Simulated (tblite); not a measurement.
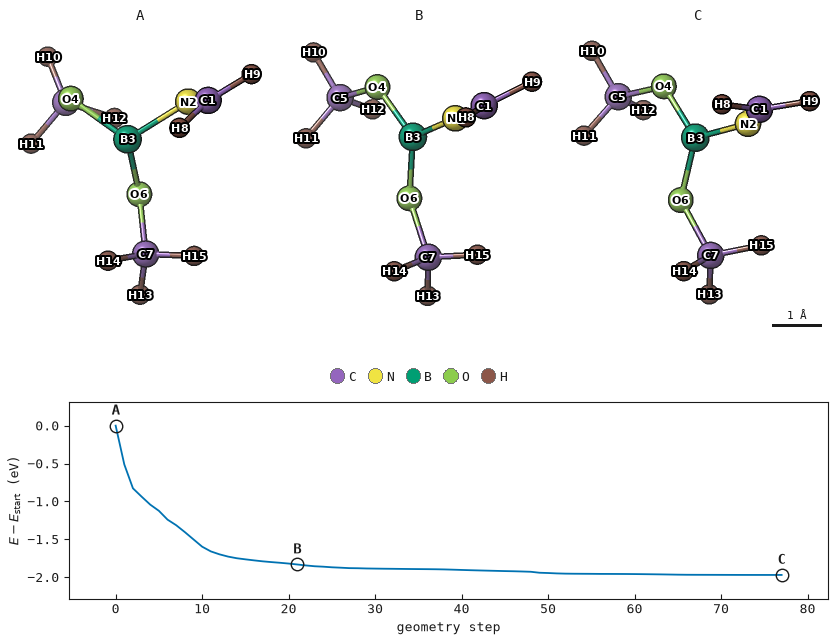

Frames of a relaxation of C₃H₈BNO₂, marked on the history of the run. A ball-and-stick model, seen from a free direction.

Theory: GFN2-xTB geometry optimisation, gas phase in tblite 0.8.0. 

Question: Describe the path.

Answer: The largest moves after the best rigid fit, 0.94 Å, are those of O4 and H12. By element the largest moves are O 0.94 Å, H 0.93 Å, N 0.50 Å, B 0.38 Å, C 0.28 Å. Among the contacts that change: B3–O6 1.482 → 1.368 Å, B3–O4 1.468 → 1.361 Å, N2–B3 1.505 → 1.422 Å, C1–N2 1.297 → 1.241 Å. Bond angles that change, for instance: C1–N2–B3 120.0° → 141.6°, B3–O4–C5 105.2° → 120.7°, B3–O6–C7 112.2° → 122.7°. Among other motions, groups turn about O4–C5 by about 50°, O6–C7 by about 45°. Over 77 geometry steps the energy falls by 1.970 eV. From step 0 to 21: H12 moves most (0.80 Å), energy −1.832 eV. From step 21 to 77: H8 moves most (0.61 Å), energy −0.138 eV.

```tsv
step	E − E(0), eV
0	0.0000
1	-0.5119
2	-0.8270
3	-0.9367
4	-1.0423
5	-1.1239
6	-1.2402
7	-1.3139
8	-1.4047
9	-1.5010
10	-1.5970
14	-1.7495
17	-1.7903
21	-1.8319
24	-1.8610
28	-1.8814
31	-1.8878
35	-1.8927
38	-1.8971
42	-1.9104
45	-1.9190
49	-1.9408
52	-1.9527
56	-1.9563
59	-1.9575
63	-1.9626
66	-1.9675
70	-1.9689
73	-1.9697
77	-1.9699
```

Time and hardware: the GFN2-xTB geometry optimisation behind this (15 atoms in its input) needed 0.66 s on one thread of Arm Neoverse N1, with a peak memory of 0.18 GiB. The host was shared with other jobs.
